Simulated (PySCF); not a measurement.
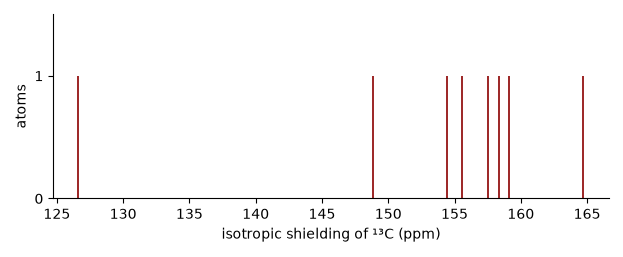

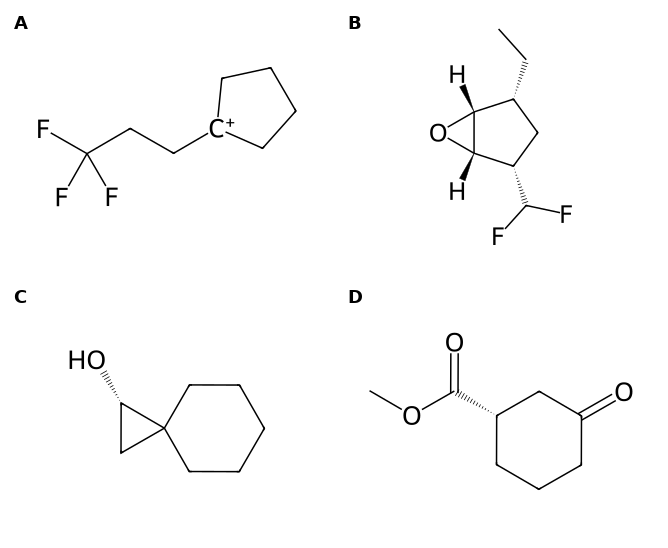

The sticks are computed shieldings of one of the molecules, for one fixed geometry (GFN2-xTB) with near-equal lines merged to their mean. Low shielding means a high chemical shift. Method: GIAO PBE0/pcSseg-1 NMR shielding, non-relativistic, gas phase (PySCF 2.14.0).

**Which molecule gives this pattern?**

C, `O[C@H]1CC12CCCCC2`. Its 8 C atoms give lines at 126.6, 148.9, 154.4, 155.6, 157.5, 158.4, 159.1, 164.7 ppm.

Cost: 4 timed runs behind this (PBE0/pcSseg-1 NMR shielding; inputs of 23 atoms) took 46 to 64 s of wall time each, on one thread (processor not recorded).
